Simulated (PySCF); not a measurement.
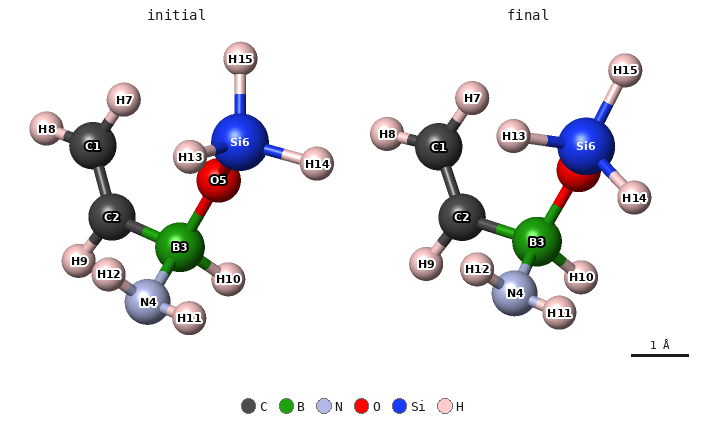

The structure of C2H9BNOSi (charge −1) before (left) and after (right) a relaxation, at one scale.

The picture is a ball-and-stick view, seen from a free direction.

The start comes from GFN2-xTB.

These are results of PBE0-D3(BJ)/def2-SVP geometry optimisation, gas phase in PySCF, not measurements. 

What changed between the two?

The largest move after the best rigid fit is that of H14, 0.91 Å. Largest moves by element: H 0.91 Å, O 0.36 Å, N 0.31 Å, B 0.14 Å, Si 0.14 Å, C 0.11 Å. Near-neighbour distances that change, for instance: O5–Si6 1.553 → 1.618 Å, B3–H10 1.216 → 1.253 Å, Si6–H15 1.483 → 1.510 Å, Si6–H13 1.489 → 1.512 Å. Bond angles that change, for instance: B3–O5–Si6 145.9° → 122.3°, B3–N4–H11 109.7° → 113.8°, O5–Si6–H14 113.1° → 116.5°. Among other motions, groups turn about O5–Si6 by about 30°. After 12 geometry steps the energy has fallen by 0.209 eV. Largest force component: 1.8 eV/Å at the start, 0.007 eV/Å at the end. The run took about 80 core-seconds on a shared host.

Limits of the set-up: the basis has no diffuse functions, which an anion needs.
